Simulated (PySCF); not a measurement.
C4H4O3Si (SMILES O=c1cc(O[SiH3])c1=O)

Input

```
{"job": {"kind": "uv", "xc": "CAM-B3LYP", "basis": "def2-SVPD", "nstates": 8, "ntriplets": 3}, "charge": 0, "multiplicity": 1}
O      3.490326     0.048269     0.112608
C      2.312747    -0.014822    -0.082167
C      1.428807    -0.359293    -1.209760
C      0.284639    -0.144479    -0.488846
O     -0.987895    -0.219841    -0.716737
Si    -2.242471     0.095620     0.346874
C      1.032320     0.231749     0.747734
O      0.688927     0.561745     1.846523
H      1.620928    -0.662916    -2.221484
H     -2.158404     1.488654     0.765277
H     -2.149814    -0.836072     1.463133
H     -3.318911    -0.189299    -0.589180
```

Command:

```sh
OMP_NUM_THREADS=1 python probes_run.py task.json out
```

Geometry: GFN2-xTB.

Computed with CAM-B3LYP/def2-SVPD, SCF density, gas phase (PySCF 2.14.0).

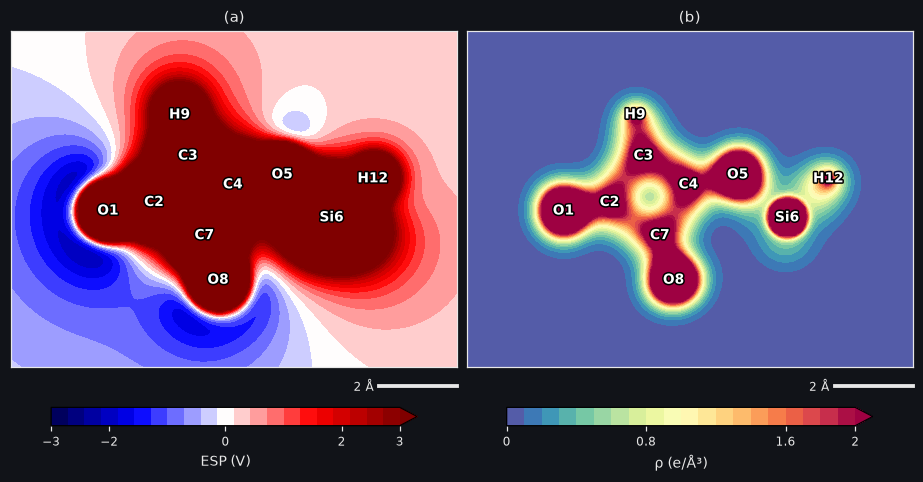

Figure 1. (a) electrostatic potential; (b) electron density on the plane of atoms C2, C3 and C4.

Q: What do the fields say about this system?

A: Atoms in the plane: O, C, Si and H.
C–O (1.20 Å): the density is about 3.4 e/Å³ at the midpoint.
C–C (1.37 Å): ρ at the midpoint is about 2.2 e/Å³.
Si–O (1.67 Å): the density is about 1 e/Å³ at the midpoint.
C–H (1.07 Å): ρ at the midpoint is about 2.1 e/Å³.
C–O (1.29 Å): ρ is about 2.7 e/Å³ halfway.
In this plane, outside the dense part of the molecule, the potential is most negative (−2.1 V) near O1.

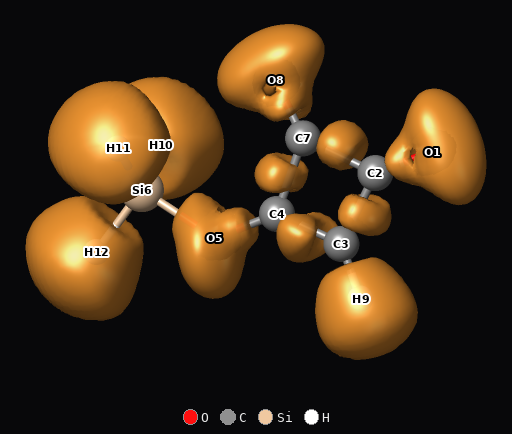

Figure 2. Isosurface of the ELF at 0.75 (orange), seen at a tilt. Only the valence region is drawn (cores and ρ < 0.01 e/Å³ removed).

Q: Describe the localisation domains.

A: The ELF exceeds this value in four regions between bonded C–C atoms (shared pairs), four regions around hydrogen nuclei and three regions on O in which the atom's valence shell and bonds are merged.


C–O (1.20 Å): the ELF peaks at about 0.90 between the atoms: a multiple bond. C–C (1.37 Å): the ELF peaks at about 0.95 between the atoms, as expected for a covalent bond.

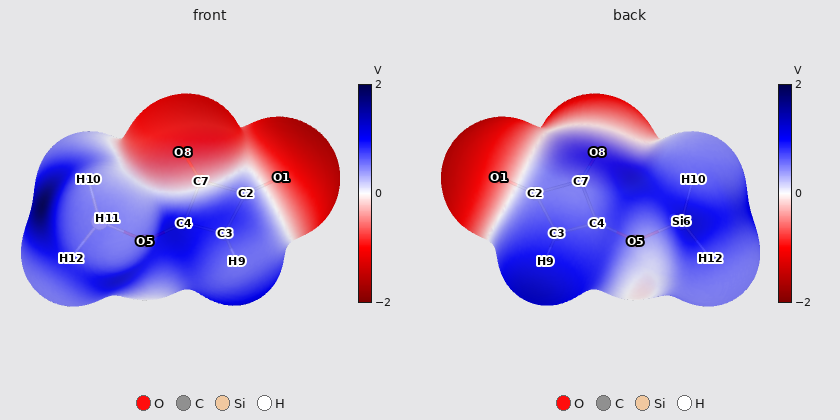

Figure 3. The molecular electrostatic potential painted on the density surface at 0.001 e/bohr³, seen from the front and from behind; red is negative and blue positive.

Q: Describe the electrostatic potential map.

A: The most negative region (about −1.6 V) lies over O1, the most positive (about +1.8 V) over Si6. O1 is a likely acceptor of a hydrogen bond.

Cost: the TDDFT CAM-B3LYP/def2-SVPD run behind this (12 atoms in its input) took 2.1 min of wall time on one thread of Intel Xeon at 2.5 GHz, with a peak memory of 0.91 GiB. The host was shared with other jobs.
